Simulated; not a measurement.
# Calculations on BSiH4F3

**1. Relaxation**

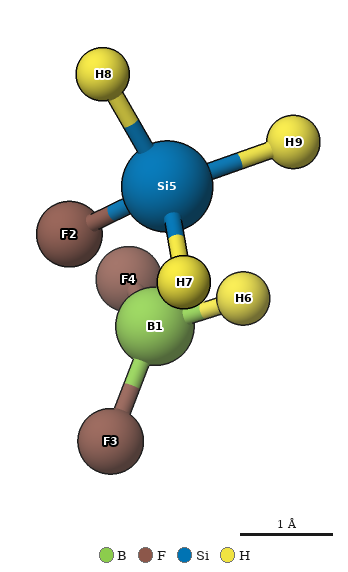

BSiH₄F₃ (started from a transition state, displaced along its imaginary mode), before the relaxation. Style: ball-and-stick. Shown from a free direction.

Level of theory: RKS PBE0-D4/def2-TZVP.

The input:
```yaml
crystal:
  periodic: [false, false, false]
  atoms:
    - {symbol: B, position_ang: [-1.238330, -0.436653, -0.215461]}
    - {symbol: F, position_ang: [0.347068, -0.952675, 0.184920]}
    - {symbol: F, position_ang: [-1.497670, -1.022399, -1.428483]}
    - {symbol: F, position_ang: [-1.953958, -0.939158, 0.828603]}
    - {symbol: Si, position_ang: [1.065488, 0.375112, 0.196466]}
    - {symbol: H, position_ang: [-0.906941, 0.668725, -0.214629]}
    - {symbol: H, position_ang: [1.397685, 0.656485, -1.222118]}
    - {symbol: H, position_ang: [2.200068, -0.030050, 1.068784]}
    - {symbol: H, position_ang: [0.586590, 1.680712, 0.801917]}
basis:
  gaussian: {orbitals: def2-TZVP}
hamiltonian: {xc: pbe0, dispersion: d4}
relax: {f_tol: 0.005, max_steps: 200}
```

Predict the outcome.

Answer. The largest move after the best rigid fit is that of F2, 1.92 Å. By element the largest moves are F 1.92 Å, H 1.85 Å, B 0.72 Å, Si 0.54 Å. Near-neighbour distances that change, for instance: Si5–H6 2.036 → 4.240 Å, B1–Si5 2.477 → 3.711 Å, B1–F2 1.715 → 2.592 Å, F2–Si5 1.510 → 1.611 Å. Bond angles that change, for instance: F2–Si5–H9 127.6° → 107.3°, F2–Si5–H8 97.3° → 108.0°, H8–Si5–H9 104.0° → 111.1°. The energy falls by 1.304 eV in 54 accepted moves (62 points after the start). The largest force component goes from 5.8 to 0.0047 eV/Å. The line search rejected the trial steps at points 15, 21, 29, 31, 35, 41, 45, 52 of the run, counted from 0.

History of the run:

```
step  E − E(0), eV  largest force component, eV/Å      note
   0        0.0000                         5.8250          
   1       -0.6154                         2.8160          
   2       -1.0155                         0.7829          
   3       -1.0996                         0.7420          
   4       -1.2221                         0.4353          
   5       -1.2671                         0.2496          
   6       -1.2671                         0.2284          
   7       -1.2702                         0.1785          
   8       -1.2715                         0.1955          
   9       -1.2750                         0.0388          
  10       -1.2756                         0.0143          
  13       -1.2776                         0.0558          
  15       -1.2730                         0.3098  rejected
  18       -1.2787                         0.0600          
  21       -1.2746                         0.2271  rejected
  24       -1.2808                         0.0654          
  26       -1.2826                         0.1474          
  29       -1.2602                         0.8740  rejected
  32       -1.2885                         0.0314          
  35       -1.2859                         0.3672  rejected
  37       -1.2932                         0.0786          
  40       -1.2967                         0.0182          
  43       -1.2988                         0.0784          
  46       -1.3002                         0.0688          
  48       -1.3013                         0.1623          
  51       -1.3032                         0.0777          
  54       -1.3038                         0.0643          
  57       -1.3042                         0.0140          
  59       -1.3043                         0.0304          
  62       -1.3043                         0.0047
```

Final geometry:

```xyz
9

B    -1.8309   -0.8176   -0.3641
F    -0.0810    0.9006    0.4751
F    -0.8920   -1.3093   -1.1501
F    -1.9804   -1.3640    0.8216
Si    1.5027    0.6801    0.2798
H    -2.5608    0.0407   -0.7461
H     1.8140    0.8573   -1.1559
H     1.8347   -0.6870    0.7372
H     2.1936    1.6993    1.1023
```

After the run, drawn alike:

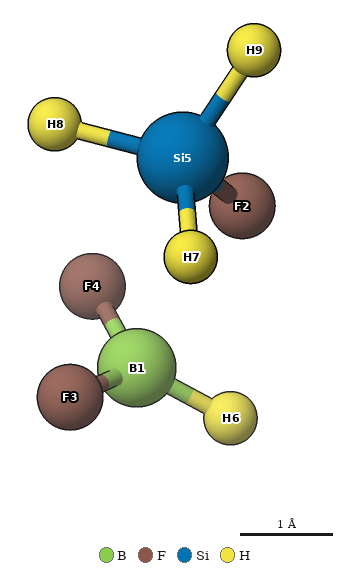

**2. Relaxation**

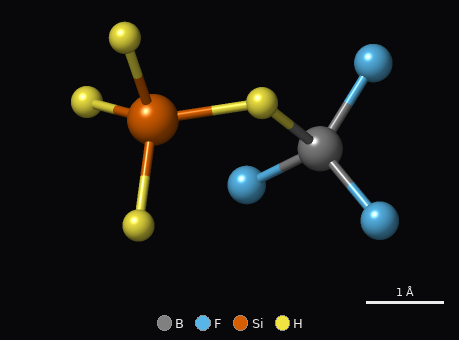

This is the input geometry for a relaxation of BSiH4F3 (started from a transition state, displaced along its imaginary mode). The picture is a ball-and-stick view, seen from a free direction.

Theory: RKS PBE0-D4/def2-TZVP.

Input
```yaml
crystal:
  periodic: [false, false, false]
  atoms:
    - {symbol: B, position_ang: [-0.974421, -0.846581, -0.147663]}
    - {symbol: F, position_ang: [0.153866, -1.484178, -0.015525]}
    - {symbol: F, position_ang: [-1.513712, -0.823955, -1.417881]}
    - {symbol: F, position_ang: [-1.910458, -0.878533, 0.840501]}
    - {symbol: Si, position_ang: [0.866882, 0.726632, 0.160108]}
    - {symbol: H, position_ang: [-0.555227, 0.585938, 0.002355]}
    - {symbol: H, position_ang: [1.382706, 0.678709, -1.232317]}
    - {symbol: H, position_ang: [1.752841, -0.063878, 1.093034]}
    - {symbol: H, position_ang: [0.797524, 2.105944, 0.717388]}
basis:
  gaussian: {orbitals: def2-TZVP}
hamiltonian: {xc: pbe0, dispersion: d4}
relax: {f_tol: 0.005, max_steps: 200}
```

Question: Where does the relaxation end?

Answer: After 47 accepted moves (53 points after the start) the energy has fallen by 92.6 kJ/mol. The largest force component goes from 4 to 0.0016 eV/Å. The line search rejected the trial steps at points 7, 16, 23, 28, 45, 52 of the run, counted from 0. The forces were under the threshold at step 14 (counted from 0), but the run went on from there. F2 moves most after the best rigid fit: 0.85 Å. By element the largest moves are F 0.85 Å, H 0.81 Å, B 0.74 Å, Si 0.50 Å. Near-neighbour distances that change, for instance: F2–Si5 2.330 → 3.607 Å, B1–Si5 2.441 → 3.654 Å, B1–H6 1.500 → 2.625 Å, B1–F3 1.380 → 1.312 Å. Bond angles that change, for instance: H6–Si5–H8 126.6° → 108.9°, H6–Si5–H9 94.9° → 108.6°, F3–B1–F4 113.6° → 120.1°. The run took about 6 core-minutes on a shared host.

History of the run:

| step | E − E(0), kJ/mol | largest force component, eV/Å | note |
| --- | --- | --- | --- |
| 0 | 0.00 | 3.9600 |  |
| 1 | -38.45 | 1.9440 |  |
| 2 | -62.86 | 1.1670 |  |
| 3 | -76.12 | 0.8611 |  |
| 4 | -87.81 | 0.5236 |  |
| 5 | -88.52 | 1.0060 |  |
| 6 | -89.56 | 0.6551 |  |
| 7 | -87.35 | 0.8349 | rejected |
| 8 | -92.06 | 0.3140 |  |
| 9 | -92.35 | 0.0498 |  |
| 10 | -92.38 | 0.0468 |  |
| 12 | -92.50 | 0.0626 |  |
| 15 | -92.53 | 0.0064 |  |
| 17 | -92.53 | 0.0060 |  |
| 19 | -92.53 | 0.0130 |  |
| 21 | -92.54 | 0.0110 |  |
| 24 | -92.55 | 0.0288 |  |
| 26 | -92.55 | 0.0295 |  |
| 28 | -92.53 | 0.0970 | rejected |
| 30 | -92.58 | 0.0342 |  |
| 33 | -92.59 | 0.0083 |  |
| 35 | -92.59 | 0.0087 |  |
| 37 | -92.59 | 0.0072 |  |
| 39 | -92.59 | 0.0062 |  |
| 42 | -92.59 | 0.0074 |  |
| 44 | -92.59 | 0.0065 |  |
| 46 | -92.59 | 0.0050 |  |
| 48 | -92.60 | 0.0069 |  |
| 51 | -92.60 | 0.0066 |  |
| 53 | -92.60 | 0.0016 |  |

The structure at the end:

```xyz
9

B    -1.4289   -1.3772   -0.3894
F    -0.3447   -2.1124   -0.3037
F    -1.6792   -0.7054   -1.4879
F    -2.2783   -1.3434    0.6092
Si    1.1557    1.1094    0.3108
H    -0.2001    0.6561    0.7267
H     1.4364    0.6115   -1.0578
H     2.1552    0.5691    1.2641
H     1.1839    2.5925    0.3280
```

The end point in the same view:

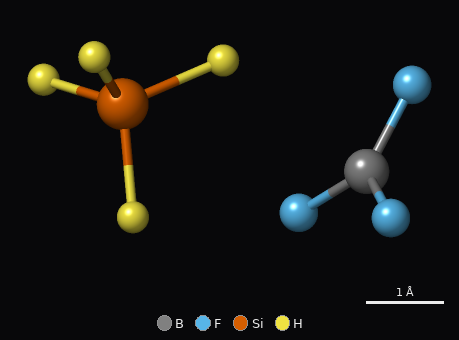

**3. Reaction**

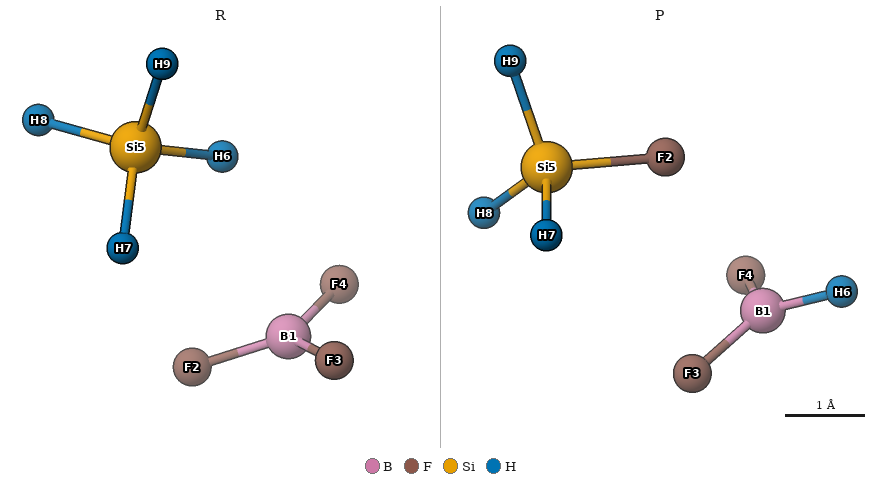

Reactant (R) and product (P) of one elementary step of BSiH₄F₃. The picture is a ball-and-stick view, seen from a free direction.

Stationary points at PBE0-D4/def2-TZVP, single-point energies with CCSD(T)/CBS (def2-TZVPP where no basis is named). The energies are electronic, without zero-point or thermal terms, and both ends are the minima reached downhill from the saddle, with any fragments still in contact. CCSD(T)/CBS stands for a frozen-core estimate: MP2 correlation extrapolated from def2-TZVPP and def2-QZVPP, CCSD(T) minus MP2 from the smaller set.

R:
```xyz
9

B    -1.4504   -1.3554   -0.3868
F    -0.3782   -2.1076   -0.2972
F    -1.6883   -0.6833   -1.4879
F    -2.3004   -1.3046    0.6105
Si    1.1730    1.0917    0.3087
H    -0.1905    0.6616    0.7242
H     1.4474    0.5848   -1.0578
H     2.1624    0.5386    1.2652
H     1.2250    2.5742    0.3211
```

P:
```xyz
9

B    -1.7969   -0.8989   -0.3411
F    -0.1167    0.9079    0.4533
F    -0.8395   -1.3715   -1.1165
F    -1.9235   -1.4220    0.8577
Si    1.4744    0.7464    0.2607
H    -2.5609   -0.0801   -0.7425
H     1.7773    0.9011   -1.1793
H     1.8613   -0.5948    0.7506
H     2.1244    1.8121    1.0572
```

> What is the transition state like, and how high is the barrier?

Counted by bonded pieces, R holds BF₃ + SiH₄ and P holds BHF₂ + SiH₃F. From R over the saddle to P, bonds form: B1–H6 (2.62 → 1.33 → 1.19 Å), F2–Si5 (3.61 → 1.91 → 1.61 Å). Bonds break: B1–F2 (1.31 → 1.50 → 2.59 Å), Si5–H6 (1.49 → 1.72 → 4.24 Å). The saddle has one imaginary mode, 353i cm⁻¹. With CCSD(T)/CBS the barrier is 27.3 kcal/mol from R and 27.2 kcal/mol from P, and P lies 0.1 kcal/mol above R.

Saddle geometry:

```xyz
9

B    -1.1064   -0.6416   -0.1816
F     0.2505   -1.2184    0.0847
F    -1.5057   -0.9232   -1.4232
F    -1.9322   -0.9088    0.8346
Si    0.9662    0.5509    0.1783
H    -0.7311    0.6273   -0.1061
H     1.3902    0.6676   -1.2272
H     1.9765   -0.0470    1.0809
H     0.6921    1.8933    0.7597
```

The saddle point in the same view, with dashed sticks for the bonds that form or break:

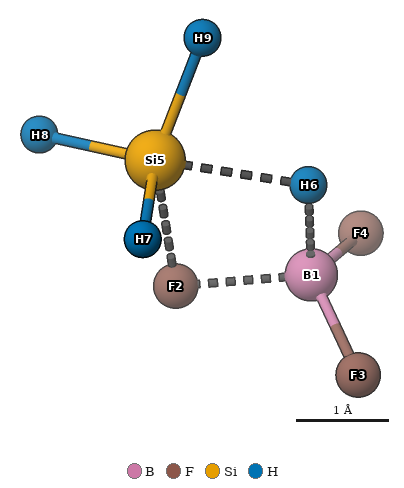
